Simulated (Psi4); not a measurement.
# Run report: CHNO, single-point calculation

CHNO, multiplicity 3, computed with wB97X/cc-pVTZ, UKS (Psi4 1.11).

The geometry is that of the parent species in another charge or spin state. The geometry comes from this level: PBE0-D4/def2-TZVP.

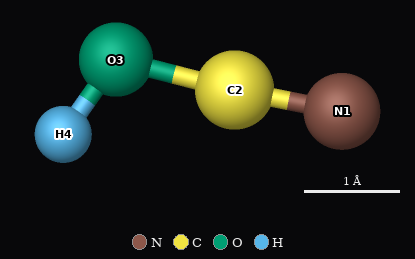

The input geometry (ball-and-stick view, seen on its broad side; atoms are numbered from 1 in the order of the input). Bond lengths as drawn: C–N 1.15 Å, C–O 1.29 Å and H–O 0.97 Å.

### The input (job.dat)
```
memory 2.2 GB

molecule molecule1 {
  0 3
  N     -2.53793998    -0.30851669     1.67133048
  C     -0.81617271     0.13713742     0.41360436
  O      1.05497740     0.75371726    -1.02258750
  H      2.29911639    -0.58233800    -1.06234734
  units au
  symmetry c1
  no_reorient
  no_com
}

set reference uks
set puream true
set e_convergence 1e-09
set d_convergence 1e-08
set scf_type pk
set dft_radial_points 99
set dft_spherical_points 590
set maxiter 100

e_tot, wfn = energy("wb97x/cc-pVTZ", return_wfn=True)
oeprop(wfn, "LOWDIN_CHARGES", "WIBERG_LOWDIN_INDICES", "MULLIKEN_CHARGES")
```

Hardware: 1 thread of Intel Xeon @ 2.50GHz (Skylake/Cascade Lake), 189 GiB of memory available, shared host.

Command:
```bash
psi4 -i job.dat -o job.out -n 1
```

### What the program printed
```
Psi4 1.11 release

   => Loading Basis Set <=

    Name: CC-PVTZ
    Role: ORBITAL
    Keyword: BASIS

         ---------------------------------------------------------
                                   SCF
                              UKS Reference
                        1 Threads,   2098 MiB Core
         ---------------------------------------------------------

  ==> Geometry <==

    Molecular point group: c1
    Full point group: C1

    Geometry (in Bohr), charge = 0, multiplicity = 3:

       Center              X                  Y                   Z               Mass
    ------------   -----------------  -----------------  -----------------  -----------------
         N           -2.537939980000    -0.308516690000     1.671330480000    14.003074004430
         C           -0.816172710000     0.137137420000     0.413604360000    12.000000000000
         O            1.054977400000     0.753717260000    -1.022587500000    15.994914619570
         H            2.299116390000    -0.582338000000    -1.062347340000     1.007825032230

  Running in c1 symmetry.

  Rotational constants: A =      7.59815  B =      0.32822  C =      0.31463 [cm^-1]
  Rotational constants: A = 227786.68359  B =   9839.71940  C =   9432.27277 [MHz]
  Nuclear repulsion =   58.447671408669812

  Charge       = 0
  Multiplicity = 3
  Electrons    = 22
  Nalpha       = 12
  Nbeta        = 10

  ==> Algorithm <==

  SCF Algorithm Type is PK.
  DIIS enabled.
  MOM disabled.
  Fractional occupation disabled.
  Guess Type is SAD.
  Energy threshold   = 1.00e-09
  Density threshold  = 1.00e-08
  Integral threshold = 1.00e-12

  ==> Primary Basis <==

  Basis Set: CC-PVTZ
    Blend: CC-PVTZ
    Number of shells: 36
    Number of basis functions: 104
    Number of Cartesian functions: 120
    Spherical Harmonics?: true
    Max angular momentum: 3

  ==> DFT Potential <==

   => LibXC <=

    Version 7.1.2

   => Composite Functional: WB97X <=

    wB97X Hyb-GGA Exchange-Correlation Functional

    Deriv               =              1
    GGA                 =           TRUE
    Meta                =          FALSE

    Exchange Hybrid     =           TRUE
    MP2 Hybrid          =          FALSE

   => Exchange-Correlation Functionals <=

    1.0000   wB97X range-separated functional

   => Exact (HF) Exchange <=

    0.8423            HF,LR [omega = 0.3000]
    0.1577               HF

   => LibXC Density Thresholds  <==

    XC_HYB_GGA_XC_WB97X:  1.00E-14

   => Molecular Quadrature <=

    Radial Scheme          =       TREUTLER
    Pruning Scheme         =           NONE
    Nuclear Scheme         =       TREUTLER

    Blocking Scheme        =         OCTREE
    BS radius alpha        =              1
    Pruning alpha          =              1
    Radial Points          =             99
    Spherical Points       =            590
    Total Points           =         223983
    Total Blocks           =           1679
    Max Points             =            256
    Max Functions          =            104
    Weights Tolerance      =       1.00E-15

  ==> Integral Setup <==

  Using in-core PK algorithm.
   Calculation information:
      Number of atoms:                   4
      Number of AO shells:              36
      Number of primitives:             86
      Number of atomic orbitals:       120
      Number of basis functions:       104

      Integral cutoff                 1.00e-12
      Number of threads:                 1

  Performing in-core PK
  Using 44725590 doubles for integral storage.
  We computed 221386 shell quartets total.
  Whereas there are 222111 unique shell quartets.

  Computing range-separated integrals for PK
  We computed 221386 wK shell quartets total.
  Whereas there are 222111 wK unique shell quartets.

  ==> DiskJK: Disk-Based J/K Matrices <==

    J tasked:                  Yes
    K tasked:                  Yes
    wK tasked:                 Yes
    Omega:               3.000E-01
    Memory [MiB]:              982
    Schwarz Cutoff:          1E-12

  Cached 100.0% of DFT collocation blocks in 0.577 [GiB].

  Minimum eigenvalue in the overlap matrix is 1.1593459710E-03.
  Reciprocal condition number of the overlap matrix is 2.2145763947E-04.
    Using symmetric orthogonalization.

  ==> Pre-Iterations <==

  SCF Guess: Superposition of Atomic Densities via on-the-fly atomic UHF (no occupation information).

   -------------------------
    Irrep   Nso     Nmo
   -------------------------
     A        104     104
   -------------------------
    Total     104     104
   -------------------------

  ==> Iterations <==

                        Total Energy        Delta E     RMS |[F,P]|

   @UKS iter SAD:  -167.92669965761394   -1.67927e+02   0.00000e+00
   @UKS iter   1:  -168.22261330525208   -2.95914e-01   5.49290e-03 DIIS/ADIIS
   @UKS iter   2:  -168.24809969876640   -2.54864e-02   5.40413e-03 DIIS/ADIIS
   @UKS iter   3:  -168.38190070491959   -1.33801e-01   9.89927e-04 DIIS/ADIIS
   @UKS iter   4:  -168.38666335149523   -4.76265e-03   5.20605e-04 DIIS/ADIIS
   @UKS iter   5:  -168.38855622044437   -1.89287e-03   1.56209e-04 DIIS/ADIIS
   @UKS iter   6:  -168.38911782784919   -5.61607e-04   1.06399e-04 DIIS/ADIIS
   @UKS iter   7:  -168.38939717447880   -2.79347e-04   3.80313e-05 DIIS
   @UKS iter   8:  -168.38946130688871   -6.41324e-05   1.77014e-05 DIIS
   @UKS iter   9:  -168.38948545037610   -2.41435e-05   1.41709e-05 DIIS
   @UKS iter  10:  -168.38950573467275   -2.02843e-05   1.28035e-05 DIIS
   @UKS iter  11:  -168.38955805851586   -5.23238e-05   1.09693e-05 DIIS
   @UKS iter  12:  -168.38961652835692   -5.84698e-05   8.99439e-06 DIIS
   @UKS iter  13:  -168.38963598298841   -1.94546e-05   6.84745e-06 DIIS
   @UKS iter  14:  -168.38966931102874   -3.33280e-05   9.77059e-06 DIIS
   @UKS iter  15:  -168.38967539624875   -6.08522e-06   5.06246e-06 DIIS
   @UKS iter  16:  -168.38967672569368   -1.32944e-06   8.82946e-07 DIIS
   @UKS iter  17:  -168.38967680102203   -7.53284e-08   9.44476e-07 DIIS
   @UKS iter  18:  -168.38967683323185   -3.22098e-08   1.57652e-07 DIIS
   @UKS iter  19:  -168.38967683390939   -6.77545e-10   6.13476e-08 DIIS
   @UKS iter  20:  -168.38967683411545   -2.06057e-10   7.00188e-08 DIIS
   @UKS iter  21:  -168.38967683427805   -1.62601e-10   5.37828e-08 DIIS
   @UKS iter  22:  -168.38967683429186   -1.38130e-11   5.23807e-08 DIIS
   @UKS iter  23:  -168.38967683423317    5.86908e-11   5.62466e-08 DIIS
   @UKS iter  24:  -168.38967683394563    2.87542e-10   4.20697e-08 DIIS
   @UKS iter  25:  -168.38967683340633    5.39302e-10   1.33628e-08 DIIS
   @UKS iter  26:  -168.38967683338745    1.88720e-11   3.40241e-09 DIIS
  Energy and wave function converged.

  ==> Post-Iterations <==

   Electrons on quadrature grid:
      Nalpha   =   12.0000000160 ; deviation = 1.597e-08
      Nbeta    =   10.0000000112 ; deviation = 1.124e-08
      Ntotal   =   22.0000000272 ; deviation = 2.721e-08

   @Spin Contamination Metric:   1.033286288E-02
   @S^2 Expected:                2.000000000E+00
   @S^2 Observed:                2.010332863E+00
   @S   Expected:                1.000000000E+00
   @S   Observed:                1.000000000E+00

    Orbital Energies [Eh]
    ---------------------

    Alpha Occupied:

       1A    -19.343955     2A    -14.417796     3A    -10.346789
       4A     -1.291673     5A     -1.100190     6A     -0.802589
       7A     -0.647474     8A     -0.623281     9A     -0.523116
      10A     -0.497546    11A     -0.483474    12A     -0.154721

    Alpha Virtual:

      13A      0.072278    14A      0.126398    15A      0.185628
      16A      0.334958    17A      0.365981    18A      0.389697
      19A      0.410016    20A      0.445886    21A      0.555621
      22A      0.571113    23A      0.586685    24A      0.630832
      25A      0.639838    26A      0.685541    27A      0.753008
      28A      0.798766    29A      0.853143    30A      0.861257
      31A      1.008565    32A      1.023858    33A      1.049602
      34A      1.216449    35A      1.266046    36A      1.275364
      37A      1.343425    38A      1.415802    39A      1.651109
      40A      1.716669    41A      1.791633    42A      1.813662
      43A      1.912542    44A      1.958845    45A      2.049086
      46A      2.100041    47A      2.143174    48A      2.191990
      49A      2.277697    50A      2.471649    51A      2.573584
      52A      2.692349    53A      2.701140    54A      2.832258
      55A      2.889359    56A      2.959490    57A      2.993289
      58A      3.006198    59A      3.059353    60A      3.185042
      61A      3.224332    62A      3.315771    63A      3.329063
      64A      3.349309    65A      3.509763    66A      3.588065
      67A      3.619749    68A      3.659120    69A      3.802881
      70A      3.876145    71A      3.978084    72A      4.022605
      73A      4.028182    74A      4.198365    75A      4.224015
      76A      4.468840    77A      4.522339    78A      4.577560
      79A      4.622255    80A      4.649445    81A      4.651846
      82A      4.808852    83A      5.037894    84A      5.132947
      85A      5.149949    86A      5.311103    87A      5.501758
      88A      5.581609    89A      5.691162    90A      5.822331
      91A      6.228854    92A      6.370648    93A      6.427179
      94A      6.600189    95A      6.610972    96A      6.686334
      97A      6.709911    98A      6.993760    99A      7.010037
     100A      7.293572   101A      7.471114   102A      8.009260
     103A     12.737835   104A     14.927815

    Beta Occupied:

       1A    -19.340049     2A    -14.403695     3A    -10.339417
       4A     -1.275683     5A     -1.035813     6A     -0.782377
       7A     -0.625109     8A     -0.567981     9A     -0.479386
      10A     -0.427233

    Beta Virtual:

      11A     -0.131990    12A      0.089884    13A      0.165997
      14A      0.201652    15A      0.211607    16A      0.339384
      17A      0.372434    18A      0.409531    19A      0.428087
      20A      0.470449    21A      0.560015    22A      0.587970
      23A      0.596899    24A      0.652390    25A      0.658126
      26A      0.704443    27A      0.769709    28A      0.813429
      29A      0.867221    30A      0.872978    31A      1.038345
      32A      1.052378    33A      1.066385    34A      1.234288
      35A      1.288373    36A      1.316319    37A      1.371719
      38A      1.431109    39A      1.678676    40A      1.739635
      41A      1.808870    42A      1.822716    43A      1.928080
      44A      1.968237    45A      2.071605    46A      2.124159
      47A      2.160155    48A      2.215226    49A      2.294004
      50A      2.495320    51A      2.598428    52A      2.735129
      53A      2.745089    54A      2.868896    55A      2.919133
      56A      2.995435    57A      3.047677    58A      3.048438
      59A      3.098183    60A      3.208615    61A      3.285663
      62A      3.344626    63A      3.349604    64A      3.374827
      65A      3.543597    66A      3.611519    67A      3.649977
      68A      3.680330    69A      3.812251    70A      3.895542
      71A      3.997764    72A      4.097345    73A      4.102591
      74A      4.224417    75A      4.244918    76A      4.500958
      77A      4.595119    78A      4.625309    79A      4.655540
      80A      4.716320    81A      4.718832    82A      4.832684
      83A      5.087587    84A      5.148748    85A      5.179074
      86A      5.342817    87A      5.529201    88A      5.605536
      89A      5.714968    90A      5.844765    91A      6.251387
      92A      6.393099    93A      6.444408    94A      6.612595
      95A      6.623885    96A      6.707661    97A      6.720396
      98A      7.006093    99A      7.032847   100A      7.305083
     101A      7.482981   102A      8.021941   103A     12.751253
     104A     14.955895

    Final Occupation by Irrep:
              A
    DOCC [    10 ]
    SOCC [     2 ]
    NA   [    12 ]
    NB   [    10 ]

  @UKS Final Energy:  -168.38967683338745

   => Energetics <=

    Nuclear Repulsion Energy =             58.4476714086698124
    One-Electron Energy =                -344.0777845264710777
    Two-Electron Energy =                 132.3172076012862703
    DFT Exchange-Correlation Energy =     -15.0767713168724544
    Empirical Dispersion Energy =           0.0000000000000000
    VV10 Nonlocal Energy =                  0.0000000000000000
    Total Energy =                       -168.3896768333874547

  UHF NO Occupations:
  HONO-2 :   10  A 1.9981211
  HONO-1 :   11  A 1.0000000
  HONO-0 :   12  A 1.0000000
  LUNO+0 :   13  A 0.0018789
  LUNO+1 :   14  A 0.0012924
  LUNO+2 :   15  A 0.0011732
  LUNO+3 :   16  A 0.0004034

Computation Completed

Properties will be evaluated at   0.000000,   0.000000,   0.000000 [a0]

Properties computed using the SCF density matrix

 Multipole Moments:

 ------------------------------------------------------------------------------------
     Multipole            Electronic (a.u.)      Nuclear  (a.u.)        Total (a.u.)
 ------------------------------------------------------------------------------------

 L = 1.  Multiply by 2.5417464519 to convert [e a0] to [Debye]
 Dipole X            :         13.0003223          -11.9236805            1.0766418
 Dipole Y            :         -4.3319393            4.1106078           -0.2213315
 Dipole Z            :         -5.4622901            4.9378922           -0.5243979
 Magnitude           :                                                    1.2178416

 ------------------------------------------------------------------------------------

	total time  =         70 seconds =       1.17 minutes

Properties will be evaluated at   0.000000,   0.000000,   0.000000 [a0]
OEProp: No title given, name of density matrix used for the following properties is 'SCF alpha density'
  Mulliken Charges: (a.u.)
   Center  Symbol    Alpha    Beta     Spin     Total
       1     N     4.04259  3.01193  1.03066 -0.05452
       2     C     3.33039  2.67296  0.65742 -0.00335
       3     O     4.11716  3.97544  0.14172 -0.09261
       4     H     0.50985  0.33966  0.17019  0.15048

   Total alpha = 12.00000, Total beta = 10.00000, Total charge = -0.00000

  Lowdin Charges: (a.u.)
   Center  Symbol    Alpha    Beta     Spin     Total
       1     N     3.91292  2.96836  0.94456  0.11872
       2     C     3.59294  2.87547  0.71747 -0.46841
       3     O     3.82264  3.62290  0.19974  0.55446
       4     H     0.67150  0.53327  0.13824 -0.20477

  Total alpha = 12.00000, Total beta = 10.00000, Total charge = -0.00000

  Wiberg Bond Indices using Orthogonal Lowdin Orbitals:

  Total Bond Index:
  Irrep: 1 Size: 4 x 4

                 1                   2                   3                   4

    1     0.00000000000000     2.89456264810409     0.20034643925381     0.07380579599186
    2     2.89456264810409     0.00000000000000     1.99860968227781     0.32272283256388
    3     0.20034643925381     1.99860968227781     0.00000000000000     1.32002182032772
    4     0.07380579599186     0.32272283256388     1.32002182032772     0.00000000000000

  Alpha Contribution:
  Irrep: 1 Size: 4 x 4

                 1                   2                   3                   4

    1     0.00000000000000     1.62371359618393     0.09015413540028     0.05843163978971
    2     1.62371359618393     0.00000000000000     0.96434387164477     0.19694128368522
    3     0.09015413540028     0.96434387164477     0.00000000000000     0.69220510229488
    4     0.05843163978971     0.19694128368522     0.69220510229488     0.00000000000000

  Beta Contribution:
  Irrep: 1 Size: 4 x 4

                 1                   2                   3                   4

    1     0.00000000000000     1.27084905192016     0.11019230385352     0.01537415620214
    2     1.27084905192016     0.00000000000000     1.03426581063303     0.12578154887866
    3     0.11019230385352     1.03426581063303     0.00000000000000     0.62781671803283
    4     0.01537415620214     0.12578154887866     0.62781671803283     0.00000000000000

  Atomic Valences:

 #  #
 Irrep: 1
      1:    3.168714883349753
      2:    5.215895162945779
      3:    3.518977941859327
      4:    1.716550448883454

    Psi4 run time: 0:01:09.87
```

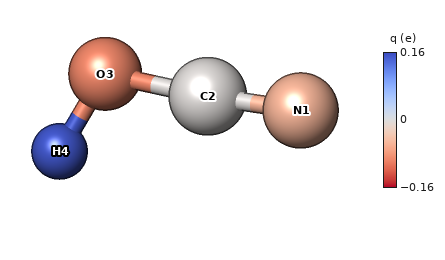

Mulliken charges, as the colour of each atom (ball-and-stick view, seen at a tilt; atoms are numbered from 1 in the order of the input). By element: N −0.05, C 0.00, O −0.09 and H +0.15 e.

### Key numbers

```tsv
quantity	value
outcome	converged
total energy	−168.389677 hartree
basis functions	104
⟨S²⟩	2.010
dipole moment	3.10 D
wall time	73 s
peak memory	1.2 GiB
```
